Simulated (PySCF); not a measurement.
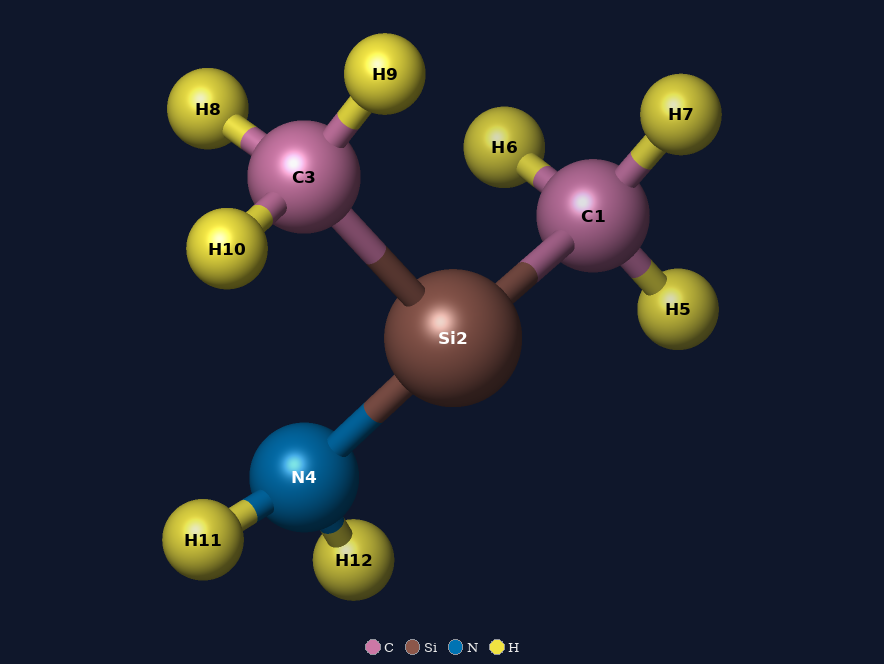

The species is neutral and a spin doublet. The computed structure is the end point of a GFN2-xTB optimisation. No frequency run is at hand to confirm it as a minimum. Level of theory: UKS B3LYP, pcH-1 on C H N Si, non-relativistic (PySCF 2.14.0). Fermi-contact and spin-dipolar terms alone, no spin-orbit part.

Question: Which nucleus has the largest dipolar (anisotropic) hyperfine coupling?

Answer: 29Si at Si2: principal values −139.3, 69.3, 70.0 MHz.

List the isotropic and dipolar parts for the nuclei with the largest dipolar parts, one of each equivalent set.

| atom | isotope | a_iso (MHz) | dipolar part (MHz) |
| --- | --- | --- | --- |
| Si2 | 29Si | −510.5 | −139.3, 69.3, 70.0 |
| N4 | 14N | 5.1 | −8.2, −7.9, 16.2 |
| H11 | 1H | −10.0 | −10.2, −3.2, 13.3 |
| C1 | 13C | 65.3 | −6.1, −5.6, 11.7 |
| H5 | 1H | −0.6 | −4.9, −2.8, 7.7 |
| H7 | 1H | −4.1 | −4.8, −2.3, 7.2 |
| H6 | 1H | 40.1 | −4.3, −0.4, 4.8 |

The geometry is semi-empirical. Around Si such bond lengths and angles can be off by a tenth of an ångström or more and by several degrees, and values that hang on the shape move with them.

The PySCF run behind this (12 atoms in its input) took 22 s on one thread of Arm Neoverse V2, with a peak memory of 0.69 GiB. The host was shared, so the time is rough.
